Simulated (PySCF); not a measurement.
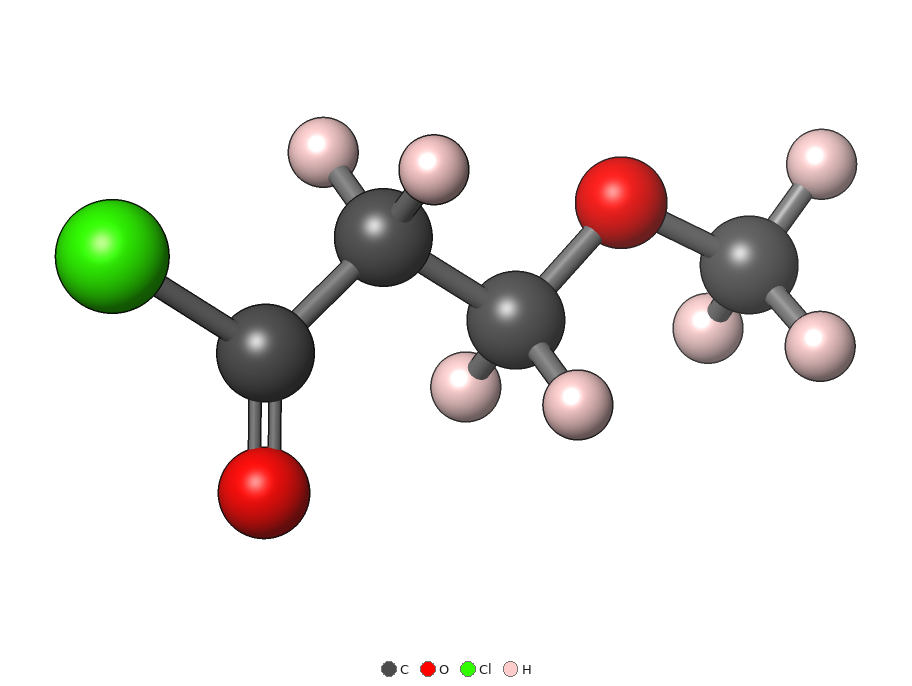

The computed structure is the end point of a GFN2-xTB optimisation. No frequency run is at hand to confirm it as a minimum. Properties computed with B3LYP/pcJ-1, gas phase (PySCF 2.14.0).

What is the dipole moment?

2.60 D.

The B3LYP/pcJ-1 indirect spin-spin coupling run behind this (14 atoms in its input) needed 55 s on one thread of Arm Neoverse V2, with a peak memory of 1 GiB. The host was shared with other jobs, which can slow a run.
